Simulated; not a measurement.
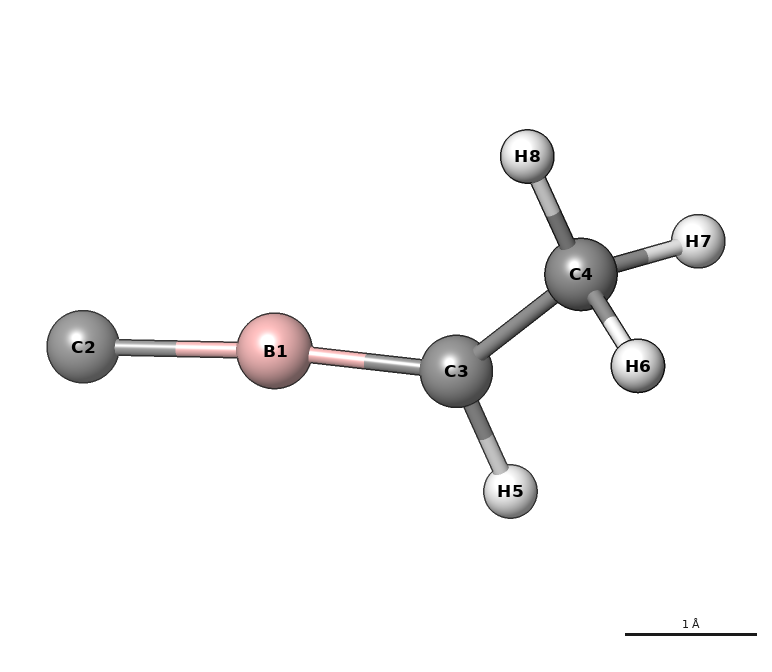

Numbered structure. State: charge +1, singlet. Computed geometry: PBE-D4/def2-SVP optimisation. No frequency run is at hand to confirm it as a minimum.

Which atoms are bonded, and how long are the bonds?

```tsv
bond	length (Å)
B1–C2	1.536
B1–C3	1.442
C3–C4	1.465
C3–H5	1.124
C4–H6	1.120
C4–H7	1.120
C4–H8	1.103
```

The run behind this (8 atoms in its input) took 12 s (wall time) on 2 threads of Arm Neoverse V1. The host was shared, and the program was a development build.
